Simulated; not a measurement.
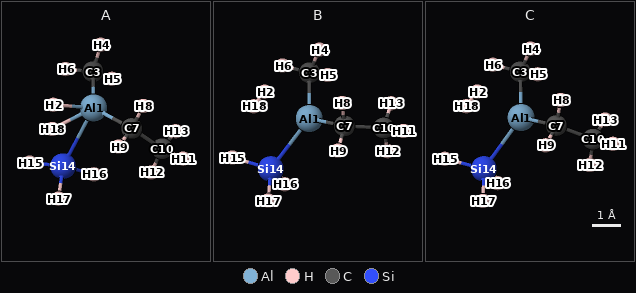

3 geometries from a converged minimum-energy path of C₃H₁₃AlSi, shuffled. Style: ball-and-stick. Shown at a tilt.

All numbers below come from RKS PBE-D4/6-31G*. Set-up: 7 movable images; climbing image; force threshold 0.03 eV/Å; iteration limit 60; starting path through a guess of the saddle point.

Which frame is the transition state?

Answer. A. In order along the path, whose images run from 0 to 8: A (image 4, +0.91 eV), C (image 7, +0.11 eV), B (image 8, +0.11 eV). Breaking: Al1–H2 (1.62 → 1.74 at the top → 2.58 Å), Si14–H18 (1.51 → 1.90 at the top → 3.25 Å). Forming: Al1–Si14 (3.37 → 2.64 at the top → 2.48 Å), H2–H18 (2.55 → 1.13 at the top → 0.76 Å).

Cost: 4.2 min on 4 threads of Arm Neoverse V1, on a shared host, peak memory 0.18 GiB.
